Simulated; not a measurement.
# Neighbours in HgSe, shell by shell

HgSe in the hexagonal space group P6₃mc, a = 4.425 Å and c = 7.241 Å. Cell and atoms were relaxed with PBE.

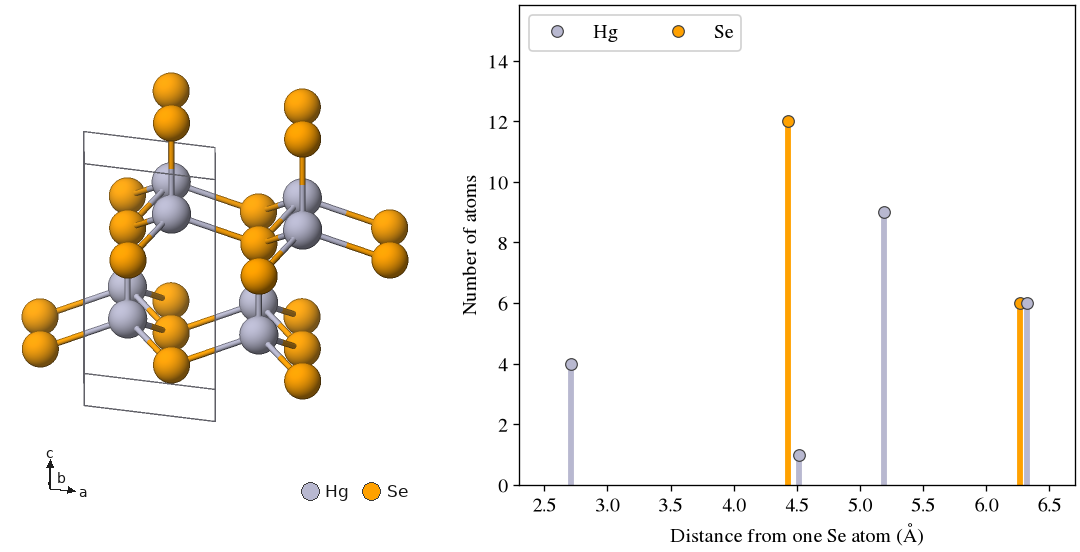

Counting outward from one Se, the atoms come in shells: 4 Hg at 2.71 Å, 12 Se at 4.43 Å, 1 Hg at 4.52 Å and 9 Hg at 5.19 Å. A pair distribution function has its peaks at these distances, each broadened by the atoms' motion. The nearest other Se atoms lie 4.43 Å away, 1.63 times as far as the first shell.

| distance (Å) | element | atoms |
| --- | --- | --- |
| 2.712 | Hg | 4 |
| 4.428 | Se | 12 |
| 4.519 | Hg | 1 |
| 5.193 | Hg | 9 |
| 6.263 | Se | 6 |
| 6.325 | Hg | 6 |

This arrangement was built for the calculation; it isn't taken from a measured crystal.

Measured cost: 26 s on 4 threads of Arm Neoverse V2, shared host (cell relaxation, PBE, HgSe, 4 atoms, k-mesh 12×12×6, cutoff 420 eV).
